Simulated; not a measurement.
# Which axis? Three views of CdH₂

CdH₂, tetragonal, space group P4₂/nmc (No. 137), a = 3.127 Å and c = 8.298 Å. Cell and atoms were relaxed with PBEsol.

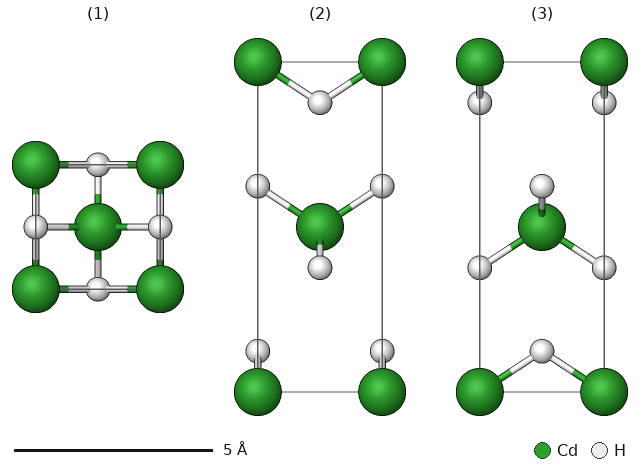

## Read from the plot

1. Which panel looks down c?

## Answers

1. Panel (1). Down c the outline of a tetragonal cell is a square, 3.13 Å on a side. The other two show rectangles of 3.13 by 8.30 Å.

Atoms that lie behind one another merge in such a view: the 17 balls drawn show at 11 places down a, 11 places down b and 9 places down c.

The structure was constructed for the calculation and doesn't come from an experiment.

Measured cost: 3.8 s on 4 threads of Arm Neoverse V2, shared host (cell relaxation, PBEsol, CdH2, 6 atoms, k-mesh 8×8×4, cutoff 420 eV).
